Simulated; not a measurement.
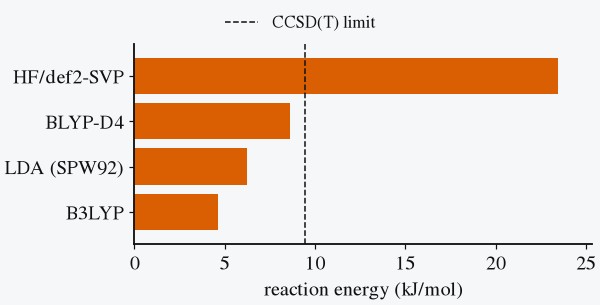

Electronic reaction energy of MgF₂ ([F][Mg][F]) + C₂H₆AlBr (C[CH2][AlH][Br]) → C₂H₅FMg (C[CH2][Mg][F]) + AlHBrF ([F][AlH][Br]) (SMILES in brackets) at several levels (functionals in def2-TZVPP unless a basis is named), isolated molecules at PBE0-D4 triple-zeta geometries, minima by their frequencies, no zero-point or thermal terms. The line is frozen-core CCSD(T) at the basis limit (MP2 extrapolated from triple and quadruple zeta, plus CCSD(T) less MP2 in a smaller set). No dispersion term is added to B3LYP. The distance of HF/def2-SVP to the limit includes basis error.

### What do zero-point energy and temperature add?

Zero-point change −0.6 kJ/mol; at 298.15 K and 1 bar the CCSD(T) limit plus thermal terms gives an enthalpy of reaction of 8.0 and a free energy of 3.2 kJ/mol (harmonic PBE0-D4 modes, ideal gas).

### Give the values.

```
        level  kJ/mol  less CCSD(T) limit
  HF/def2-SVP    23.5                14.0
      BLYP-D4     8.6                −0.8
  LDA (SPW92)     6.2                −3.2
        B3LYP     4.6                −4.8
CCSD(T) limit     9.4                 0.0
```

Note: no scalar relativity up to krypton; outer-core shells are correlated without core-valence functions, which makes the correlated values less sure; one conformer of each flexible molecule.
